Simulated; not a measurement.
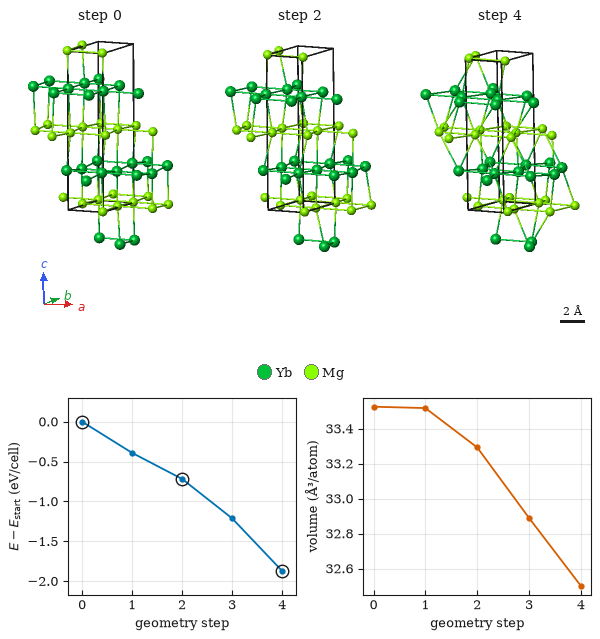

Frames of a relaxation of crystalline YbMg (a generated structure, set up in P1) (coarse preliminary run), marked on the history of the run. The picture is a ball-and-stick view of the cell of the calculation, seen slightly off an axis.

Method: DFT PBE, scalar-relativistic, plane waves, PAW.

Input file:
```yaml
crystal:
  lattice:
    - [3.1826632578, 0.0191483256, -0.011627481]
    - [0.0382966513, 6.2987941453, -0.0181896748]
    - [-0.0474194726, -0.0370907847, 13.3794101885]
  atoms:
    - { symbol: Yb, position: [-0.0290221218, 0.4853243054, 0.2286749376] }
    - { symbol: Yb, position: [0.0423840101, 0.499317023, 0.7687424418] }
    - { symbol: Yb, position: [-0.0342809655, -0.0036930648, 0.2482679383] }
    - { symbol: Yb, position: [0.0075420269, 0.0100453066, 0.7631496144] }
    - { symbol: Mg, position: [-0.0009332594, -0.0105372438, 0.0044313503] }
    - { symbol: Mg, position: [0.0607946513, 0.0104163228, 0.4863373445] }
    - { symbol: Mg, position: [-0.0468240825, 0.52388732, 0.00665889] }
    - { symbol: Mg, position: [0.000339741, 0.4852400307, 0.493737483] }
basis:
  ecutwfc: 420
kpoints:
  mp_grid: { grid: [6, 4, 2] }
hamiltonian:
  xc: pbe
scf:
  occupations: { method: gaussian, width: 0.2 }
  lower_state_search: "off"
output:
  forces: true
  stress: true
  eigenvalues: true
relax:
  adjacent_minimum: "off"
  f_tol: 0.025
  max_steps: 60
  cell: { stress_tol: 0.25 }
```

Launched with:
```bash
dft run input.yaml --threads 1 --pin off --max-ram 2560MiB --backend cpu --events-out ev --progress --plain --runs-dir out
```

Describe the path.

The run was cut off at its time limit before the relaxation converged, so the last structure is only a point on the way. Yb2 moves most relative to the cell: 0.73 Å in a general direction near +a. By element the largest moves are Yb 0.73 Å, Mg 0.59 Å. The volume changes by −3.1 %, with a 3.183 → 3.250 Å (+2.1 %), b 6.299 → 6.301 Å (0.0 %), c 13.380 → 12.714 Å (−5.0 %), α 90.3° → 91.8°, β 90.4° → 91.5°, γ 89.3° → 88.2°. Some distances before and after: Yb4–Mg6 4.758 → 3.672 Å, Yb2–Mg7 4.293 → 3.536 Å, Yb3–Mg6 4.310 → 3.653 Å, Yb4–Mg6 (another image) 3.709 → 3.315 Å. Among the angles between lasting bonds that change: Yb4–Yb2–Yb4 175.1° → 137.7°, Yb3–Mg6–Yb4 171.8° → 134.4°, Mg7–Yb2–Mg8 172.7° → 137.4°. The space group stays P1 (No. 1). Over 4 geometry steps the energy falls by 1.872 eV per cell of the calculation. Largest force component: 0.74 eV/Å at the start, 0.59 eV/Å at the end. Pressure: 0.53 GPa at the start and −0.43 GPa at the end. From step 0 to 2: Yb2 moves most (0.37 Å), volume −0.7 %, energy −0.718 eV per cell of the calculation. From step 2 to 4: Yb2 moves most (0.40 Å), volume −2.4 %, energy −1.154 eV per cell of the calculation.

| step | E − E(0), meV/atom | largest force component, eV/Å | pressure, GPa | volume, Å³/atom |
| --- | --- | --- | --- | --- |
| 0 | 0.00 | 0.7374 | 0.53 | 33.525 |
| 1 | -48.90 | 0.3072 | 0.07 | 33.517 |
| 2 | -89.79 | 0.5361 | -0.06 | 33.292 |
| 3 | -151.54 | 0.6633 | -0.20 | 32.889 |
| 4 | -234.03 | 0.5924 | -0.43 | 32.501 |

Limits of the set-up: 4f states are treated without a Hubbard U.

Timing: the PBE cell relaxation behind this (8 atoms in its input) was stopped at its time limit after 7.1 min of wall time on one thread of Arm Neoverse V2, with a peak memory of 0.8 GiB. The host was shared with other jobs. The program was a development build.
